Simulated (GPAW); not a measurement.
**Ballistic transport through a Ag chain with one P atom in line, from relaxation to T(E)**

Aim: the conductance of a Ag chain with one P atom in line after relaxation, and whether geometry, basis or functional moves it most.

Calculated with GPAW 26.7.0; GPAW LCAO, PAW setups; relaxation of the junction within the symmetry of its start, lead ends held, in the first sound run; inputs show where later runs differ.

## Step 1: Set-up

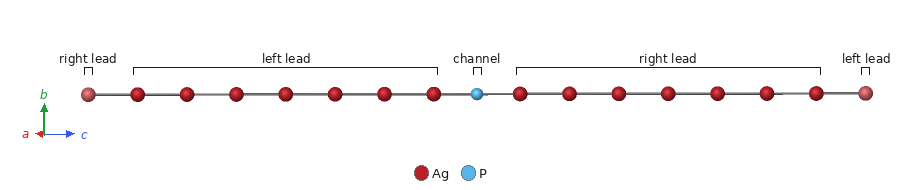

The cell as given, from the side, with the c axis across the page (silver red, phosphorus blue). Some periodic images of atoms are drawn too.

The cell holds 15 atoms: 14 Ag and 1 P. Cell: a = 9.000 Å, b = 9.000 Å, c = 39.233 Å, α = 90.0°, β = 90.0°, γ = 90.0°. Regions: left lead, 7 atoms (7 Ag); channel, 1 atom (1 P); right lead, 7 atoms (7 Ag). Vacuum lies along a and b. The structure is stacked along c, and the current runs across the ab planes.

## Step 2: Relaxation

Transmission follows bond lengths closely, so the atoms between the held lead ends are relaxed first, within whatever symmetry the start has.

Input file run.py:

```python
import json
from ase import Atoms
from ase.constraints import FixAtoms
from ase.optimize import BFGS
from gpaw import GPAW, FermiDirac

device = Atoms(
    ['Ag', 'Ag', 'Ag', 'Ag', 'Ag', 'Ag', 'Ag', 'P', 'Ag', 'Ag', 'Ag', 'Ag', 'Ag', 'Ag', 'Ag'],
    positions=[
        [4.50000, 4.50000, 1.33000],
        [4.50000, 4.50000, 3.99000],
        [4.50000, 4.50000, 6.65000],
        [4.50000, 4.50000, 9.31000],
        [4.50000, 4.50000, 11.97000],
        [4.50000, 4.50000, 14.63000],
        [4.50000, 4.50000, 17.29000],
        [4.50000, 4.50000, 19.61660],
        [4.50000, 4.50000, 21.94320],
        [4.50000, 4.50000, 24.60320],
        [4.50000, 4.50000, 27.26320],
        [4.50000, 4.50000, 29.92320],
        [4.50000, 4.50000, 32.58320],
        [4.50000, 4.50000, 35.24320],
        [4.50000, 4.50000, 37.90320]],
    cell=[[9.0, 0.0, 0.0], [0.0, 9.0, 0.0], [0.0, 0.0, 39.2332]],
    pbc=True)

device.set_constraint(FixAtoms([0, 1, 2, 3, 4, 5, 9, 10, 11, 12, 13, 14]))
device.calc = GPAW(mode='lcao', basis='dzp', xc='PBE', h=0.18,
                   kpts={'size': (1, 1, 2), 'gamma': True},
                   symmetry={'tolerance': 1e-3, 'extra_ids': [1, 1, 1, 1, 1, 1, 0, 0, 0, 1, 1, 1, 1, 1, 1]},
                   occupations=FermiDirac(0.1), maxiter=250,
                   mixer=dict(beta=0.1, nmaxold=8, weight=100.0),
                   convergence=dict(density=0.0001), txt='relax.txt')
path = []
opt = BFGS(device, maxstep=0.15)
opt.attach(lambda: path.append((device.get_potential_energy(), device.positions.tolist(), device.get_forces().tolist())))
relaxed = bool(opt.run(fmax=0.05, steps=50))
json.dump(dict(relaxed=relaxed, path=path, positions=device.positions.tolist(), moments=device.get_magnetic_moments().tolist(),
               forces=device.get_forces(apply_constraint=False).tolist()), open('result.json', 'w'))
```

Command:

```
OMP_NUM_THREADS=1 OPENBLAS_NUM_THREADS=1 python run.py
```

The program printed:

```text
Step          Energy          fmax
BFGS:    0      -15.613409        0.032844
```

It took 88 s on 1 thread of Arm Neoverse V2, shared host; peak memory 1.9 GiB.

The starting forces already met the threshold, so no step was taken. The largest force left on a free atom is 0.033 eV/Å.

## Step 3: Double-zeta polarised basis

Localised orbitals split the wire into layers that couple to their neighbours alone, which is what the Green's function method needs; double zeta with polarisation is the usual level for numbers.

This step: GPAW LCAO, PAW setups; Landauer transmission from Green's functions with principal layers (ASE), zero bias (GPAW 26.7.0).

Input file run.py:

```python
import json
import numpy as np
from ase import Atoms
from ase.transport.calculators import TransportCalculator
from gpaw import GPAW, FermiDirac
from gpaw.lcao.tools import get_lcao_hamiltonian
from scipy.linalg import eigh

# The junction with lead layers at both ends, along the third cell vector
device = Atoms(
    ['Ag', 'Ag', 'Ag', 'Ag', 'Ag', 'Ag', 'Ag', 'P', 'Ag', 'Ag', 'Ag', 'Ag', 'Ag', 'Ag', 'Ag'],
    positions=[
        [4.50000, 4.50000, 1.33000],
        [4.50000, 4.50000, 3.99000],
        [4.50000, 4.50000, 6.65000],
        [4.50000, 4.50000, 9.31000],
        [4.50000, 4.50000, 11.97000],
        [4.50000, 4.50000, 14.63000],
        [4.50000, 4.50000, 17.29000],
        [4.50000, 4.50000, 19.61660],
        [4.50000, 4.50000, 21.94320],
        [4.50000, 4.50000, 24.60320],
        [4.50000, 4.50000, 27.26320],
        [4.50000, 4.50000, 29.92320],
        [4.50000, 4.50000, 32.58320],
        [4.50000, 4.50000, 35.24320],
        [4.50000, 4.50000, 37.90320]],
    cell=[[9.0, 0.0, 0.0], [0.0, 9.0, 0.0], [0.0, 0.0, 39.2332]],
    pbc=True)

# One principal layer of the lead: the first 4 atoms of the device
lead = Atoms(
    ['Ag', 'Ag', 'Ag', 'Ag'],
    positions=[
        [4.50000, 4.50000, 1.33000],
        [4.50000, 4.50000, 3.99000],
        [4.50000, 4.50000, 6.65000],
        [4.50000, 4.50000, 9.31000]],
    cell=[[9.0, 0.0, 0.0], [0.0, 9.0, 0.0], [0.0, 0.0, 10.64]],
    pbc=True)

settings = dict(mode='lcao', basis='dzp', xc='PBE', h=0.2,
                occupations=FermiDirac(0.1), maxiter=250,
                mixer=dict(beta=0.1, nmaxold=8, weight=100.0),
                convergence=dict(density=0.0001))
energies = np.arange(-2, 2 + 1e-9, 0.025)
eta = 0.0001
n1, n2 = 1, 1
# k and -k transmit alike, so half of the mesh across the current serves
mesh = [(i, j) for i in range(n1) for j in range(n2) if (i, j) <= (-i % n1, -j % n2)]
weights = np.array([1 if (i, j) == (-i % n1, -j % n2) else 2 for i, j in mesh]) / (n1 * n2)


def ground_state(atoms, size, txt):
    atoms.calc = GPAW(kpts={'size': size, 'gamma': True}, symmetry={'tolerance': 1e-3}, txt=txt, **settings)
    atoms.get_potential_energy()
    return atoms.calc.get_fermi_level()


def blocks(atoms, fermi, points, nz, cells):
    """H - E_F S and S between cell 0 and the cells above it, at each point across the current."""
    kz = np.arange(nz) / nz
    calc = atoms.calc.fixed_density(kpts=[(*k, z) for k in points for z in kz], symmetry='off', txt=None)
    H, S = get_lcao_hamiltonian(calc)
    H = (H - fermi * S).reshape(len(H), len(points), nz, *S.shape[1:])
    S = S.reshape(H.shape[1:])
    phases = [np.exp(-2j * np.pi * kz * R) / nz for R in cells]
    return [(np.einsum('skzij,z->ksij', H, p), np.einsum('kzij,z->kij', S, p)) for p in phases]


def pair(a, b):
    return np.block([[a, b], [b.T.conj(), a]])


def count_channels(h, s, cells, nk=240):
    """Half the number of times that the lead's bands cross each energy, unfolded to its shortest repeat."""
    b = len(h) // cells
    bands = []
    for k in (np.arange(nk + 1) + 0.5) / nk:
        hk, sk = h[:b, :b].copy(), s[:b, :b].copy()
        for R in range(1, cells):
            phase, block = np.exp(2j * np.pi * k * R), slice(R * b, (R + 1) * b)
            hk += h[:b, block] * phase + (h[:b, block] * phase).T.conj()
            sk += s[:b, block] * phase + (s[:b, block] * phase).T.conj()
        w, u = eigh(sk)
        x = u[:, w > 1e-5] / w[w > 1e-5]**0.5  # drop near-dependent combinations
        bands.append(np.r_[eigh(x.T.conj() @ hk @ x, eigvals_only=True), [1e9] * (w <= 1e-5).sum()])
    below = np.array(bands)[:, :, None] < energies
    return (below[1:] != below[:-1]).sum((0, 1)) / 2


fermi_lead = ground_state(lead, (1, 1, 11), 'lead.txt')
fermi_device = ground_state(device, (1, 1, 2), 'device.txt')
T, channels, eigen, tail, misfit, shifts = [], [], [], 0.0, 0.0, []
for first in range(0, len(mesh), 493):
    points = [(i / n1, j / n2) for i, j in mesh[first:first + 493]]
    (H0k, S0k), (H1k, S1k), (H2k, _) = blocks(lead, fermi_lead, points, 5, range(3))
    [(Hk, Sk)] = blocks(device, fermi_device, points, 2, [0])
    tail = max(tail, abs(H2k).max())
    for H0, S0, H1, S1, H, S in zip(H0k, S0k, H1k, S1k, Hk, Sk):
        n = len(S0)
        # Shift the lead onto the potential of the device's first layer
        shift = ((H[:, 0, 0] - H0[:, 0, 0]) / S0[0, 0]).real.mean()
        shifts.append(shift)
        misfit = max(misfit, abs(H[:, :n, :n] - H0 - shift * S0).max())
        Tk, Ck, Ek = [], [], []
        for s in range(len(H)):
            t = s % len(H0)  # a lead without moments serves both spins
            h1, s1 = pair(H0[t] + shift * S0, H1[t] + shift * S1), pair(S0, S1)
            leads = dict(h1=h1, s1=s1, energies=energies, eta=eta, eta1=eta, eta2=eta)
            calc = TransportCalculator(h=H[s], s=S, eigenchannels=3, **leads)
            Tk.append(calc.get_transmission())
            Ek.append(np.sort(calc.eigenchannels_ne, axis=0)[::-1])
            Ck.append(count_channels(h1, s1, 8))
        T.append(Tk)
        channels.append(Ck)
        eigen.append(Ek)
T, channels = np.array(T), np.array(channels)
mean, open_channels = np.einsum('kse,k->se', T, weights), np.einsum('kse,k->se', channels, weights)

print(f'basis functions: device {len(S)}, principal layer {n}')
print(f'Fermi level: lead {fermi_lead:.4f} eV, device {fermi_device:.4f} eV; lead shifted by {np.mean(shifts):.4f} eV')
print(f'largest coupling past the next layer {tail:.2e} eV, largest misfit of the first layer {misfit:.3f} eV')
print('  E-E_F (eV)   ' + 'T (one spin)  channels')
for e, t, c in zip(energies, mean.T, open_channels.T):
    print(f'{e:10.3f}  ', *[f'{x:11.4e}' for x in t], *[f'{x:9.4f}' for x in c])

kT = 8.617333e-5 * 300
fine = np.linspace(energies[0], energies[-1], 4001)
both = np.exp(np.interp(fine, energies, np.log(np.maximum(mean.sum(0) * 2 / len(mean), 1e-30))))
fermi = lambda mu: 1 / (1 + np.exp(np.clip((fine - mu) / kT, -200, 200)))
slope = fermi(0) * (1 - fermi(0)) / kT
G = np.trapezoid(both * slope, fine) / 2
seebeck = -np.trapezoid(both * slope * fine, fine) / (2 * G * 300) * 1e6
print(f'conductance at 300 K: {G:.5g} G0 a cell; thermopower {seebeck:.4g} uV/K')
bias = [0.1, 0.2, 0.5, 1.0, 1.5, 2.0]
current = [38.74 * np.trapezoid(both * (fermi(V / 2) - fermi(-V / 2)), fine) for V in bias]
for V, I in zip(bias, current):
    print(f'current from the zero-bias T(E) at {V} V: {I:.5g} uA')
zero = abs(energies).argmin()
json.dump(dict(energies=energies.tolist(), T=mean.tolist(), channels=open_channels.tolist(), G=G, seebeck=seebeck,
               bias=bias, current=current, tail=tail, misfit=misfit, shift=np.mean(shifts), n_device=len(S), n_lead=n,
               fermi=[fermi_lead, fermi_device], energy=device.get_potential_energy(),
               moments=device.get_magnetic_moments().tolist(), mesh=mesh, weights=weights.tolist(),
               T_k=T[:, :, zero].tolist(), eigen=np.array(eigen[0]).tolist()), open('result.json', 'w'))
```

The program printed:

```text
basis functions: device 391, principal layer 108
Fermi level: lead -3.7843 eV, device -3.8069 eV; lead shifted by -0.0005 eV
largest coupling past the next layer 3.56e-05 eV, largest misfit of the first layer 0.092 eV
  E-E_F (eV)   T (one spin)  channels
    -2.000    1.0809e-01    3.0000
    -1.975    9.6514e-02    3.0000
    -1.950    8.5501e-02    3.0000
    -1.925    7.5084e-02    3.0000
    -1.900    6.5290e-02    3.0000
    -1.875    5.6132e-02    3.0000
    -1.850    4.7591e-02    3.0000
    -1.825    3.9588e-02    3.0000
    -1.800    3.1917e-02    3.0000
    -1.775    2.4440e-02    1.0000
    -1.750    1.9956e-02    1.0000
    -1.725    1.5964e-02    1.0000
    -1.700    1.2425e-02    1.0000
    -1.675    9.2587e-03    1.0000
    -1.650    6.3214e-03    1.0000
    -1.625    3.3532e-03    1.0000
[...]
1.825    3.7563e-01    1.0000
     1.850    3.7441e-01    1.0000
     1.875    3.7316e-01    1.0000
     1.900    3.7190e-01    1.0000
     1.925    3.7062e-01    1.0000
     1.950    3.6932e-01    1.0000
     1.975    3.6800e-01    1.0000
     2.000    3.6666e-01    1.0000
conductance at 300 K: 0.58606 G0 a cell; thermopower 1.822 uV/K
current from the zero-bias T(E) at 0.1 V: 4.5364 uA
current from the zero-bias T(E) at 0.2 V: 9.0466 uA
current from the zero-bias T(E) at 0.5 V: 22.18 uA
current from the zero-bias T(E) at 1.0 V: 41.877 uA
current from the zero-bias T(E) at 1.5 V: 59.075 uA
current from the zero-bias T(E) at 2.0 V: 73.301 uA
```

Wall time 1.8 min (1 thread); peak memory 1.4 GiB.

This step gave:

```yaml
conductance: 0.5861 G₀
thermopower: 1.822 μV/K
largest_coupling_past_the_next_principal_layer: 3.56e-5 eV
largest_misfit_of_the_first_principal_layer: 0.09204 eV
shift_that_aligns_the_lead: -5.45e-4 eV
basis_functions_of_the_junction: 391
basis_functions_of_a_principal_layer: 108
transmission_at_the_fermi_level_one_spin: 0.5877
open_channels_of_the_lead_at_the_fermi_level_one_spin: 1
```

One spin. The transmission, zone mean by energy, zero at the Fermi level:

```
energy (eV)  transmission, zone mean
    -2.0000                    0.108
    -1.7500                   0.0200
    -1.5000                   5.3e-9
    -1.2500                   4.7e-9
    -1.0000                    0.182
    -0.7500                    0.414
    -0.5000                    0.482
    -0.2500                    0.572
    -0.1000                    0.595
     0.0000                    0.588
     0.2500                    0.523
     0.5000                    0.459
     0.7500                    0.424
     1.0000                    0.408
     1.2500                    0.399
     1.5000                    0.390
     1.7500                    0.379
     2.0000                    0.367
```

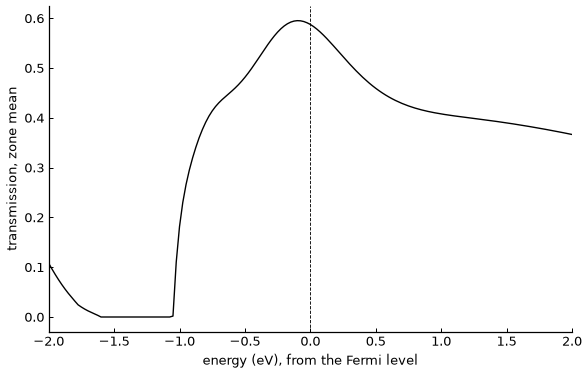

Transmission, zone mean against energy.

Crossings of the lead's bands, unfolded to its shortest repeat. The open channels, zone mean by energy, zero at the Fermi level:

```
energy (eV)  open channels, zone mean
     -2.000                         3
     -1.500                         0
     -1.000                         1
     -0.500                         1
      0.000                         1
      0.500                         1
      1.000                         1
      1.500                         1
      2.000                         1
```

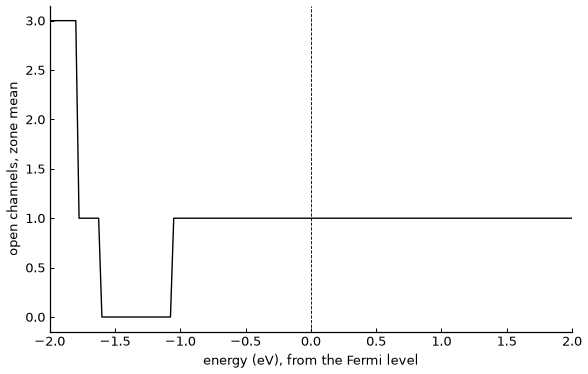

Open channels, zone mean, plotted against energy.

Not self-consistent under bias; the bias window is split evenly. Table of current through one cell, from the zero-bias transmission by bias:

```
bias (V)  current through one cell, from the zero-bias transmission (μA)
   0.100                                                            4.54
   0.200                                                            9.05
   0.500                                                            22.2
   1.000                                                            41.9
   1.500                                                            59.1
   2.000                                                            73.3
```

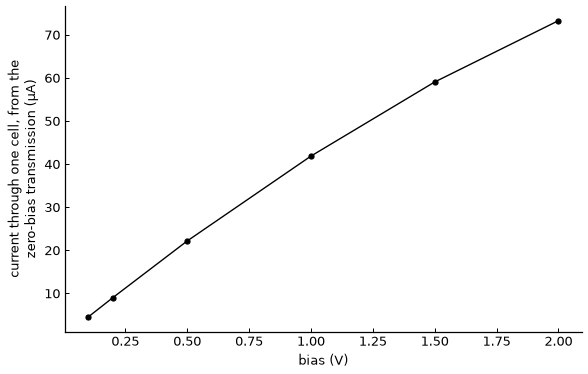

Current through one cell, from the zero-bias transmission against bias.

Transmission of the three most open eigenchannels against energy, zero at the Fermi level:

```
energy (eV)  channel 1  channel 2  channel 3
     -2.000     0.0846     0.0117     0.0117
     -1.500     5.3e-9    1.4e-12          0
     -1.000      0.182    2.7e-10    8.4e-11
     -0.500      0.482     4.7e-9    1.3e-12
      0.000      0.588     5.0e-9    1.3e-12
      0.500      0.459     5.1e-9    1.3e-12
      1.000      0.408     5.1e-9    1.2e-12
      1.500      0.390     5.1e-9    1.2e-12
      2.000      0.367     5.0e-9    1.1e-12
```

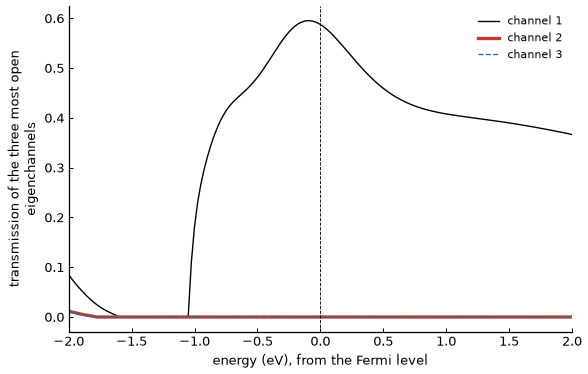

Transmission of the three most open eigenchannels against energy.

Couplings past the next layer reach 3.6e-5 eV, small enough to drop; the matrix elements of the cell's first layer differ from the bulk lead's by up to 0.092 eV. That layer keeps its own values in the calculation, and only beyond it is the lead taken as perfect. The Fermi levels of lead and junction count from different zeros of potential, one for each periodic cell; with both set to zero, the small remaining shift is what aligns them. By hand: G = 0.5861 × 77.48 μS = 45.4 μS, a resistance of 22.0 kΩ; at 0.1 V a linear junction would pass 4.54 μA, and the integral over the bias window gives 4.54 μA. Mott's formula, S = -(π²/3)(k_B²T/e) d ln T/dE, has the prefactor 7.33 μV/K·eV at 300 K; T = 0.5910 at -0.025 eV and 0.5833 at 0.025 eV give a slope of -0.261 per eV and S = 1.92 μV/K, beside 1.82 μV/K from the thermal integral, which interpolates the same grid.

(Part 1 of 3 ends here.)

[Logs are printed without paths, hosts, clocks, repeated set-up lines and the standing remarks that a program may print on its own settings, such as how far it seeks lower states.]

[Hosts, paths, dates, database ids (printed as entryN), source tags and the programs' standing remarks are cut or masked in the printed files.]
